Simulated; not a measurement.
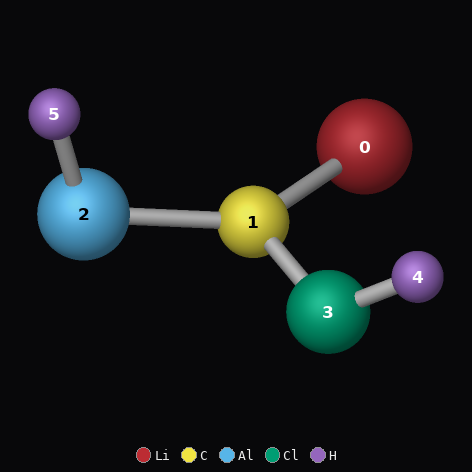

The picture shows the input geometry. Atoms are numbered from 0, in the order of the input.

The calculation was set up as follows.

```yaml
crystal:
  periodic: [false, false, false]
  atoms:
    - {symbol: Li, position_ang: [0.318394, -2.341685, 1.441276]}
    - {symbol: C, position_ang: [-0.205557, -0.810293, 0.121147]}
    - {symbol: Al, position_ang: [0.281249, 1.120540, -0.172272]}
    - {symbol: Cl, position_ang: [-1.332507, -1.382093, -0.963901]}
    - {symbol: H, position_ang: [-2.507304, -1.875183, -0.582306]}
    - {symbol: H, position_ang: [-0.594714, 2.110007, 0.679796]}
basis:
  gaussian: {orbitals: def2-SVP}
total_charge: 1
hamiltonian: {xc: pbe, dispersion: d4}
relax: {f_tol: 0.03, max_steps: 250}
```

Command:

```sh
dft run in.yaml --threads 2 --pin off --events-out ev --progress --plain --max-ram 4352MiB
```

What the program printed (its end):

```
798 factors; their error is unknown
mean field -20365.47715461 eV, -748.4174812159 hartree, gradient 1.7e-5 eV, S^2 0.000000; 1 other end points of the search recorded, 0 dependent functions left out
the calculation of the forces begins
reference -20365.47720592 eV, -748.4174831013 hartree; 20, 20 occupied and 49, 49 virtual orbitals, 798 factors
Total energy: -20365.59885290 eV, -748.4219535453 hartree
Atom 0 at     0.565643    -1.948897     1.407983 Å, force    -0.001255     0.002251    -0.001943 eV/Å
Atom 1 at    -0.484059    -0.827122     0.127562 Å, force     0.000108     0.002541     0.001367 eV/Å
Atom 2 at    -0.384162     1.004100     0.165429 Å, force     0.001479    -0.003714     0.000583 eV/Å
Atom 3 at    -1.295777    -1.751702    -1.154324 Å, force    -0.001288     0.000400     0.001030 eV/Å
Atom 4 at    -2.585969    -2.016463    -0.814412 Å, force     0.001528    -0.000338    -0.000640 eV/Å
Atom 5 at     0.143885     2.361378     0.791503 Å, force    -0.000573    -0.001139    -0.000397 eV/Å
Dipole moment:     0.372092    -0.529602     0.803985 e Å
```

Cost: the calculation behind this (6 atoms in its input) needed 11 s on 2 threads of Intel Xeon 6975P-C. The host was shared with other jobs. The program was a development build.
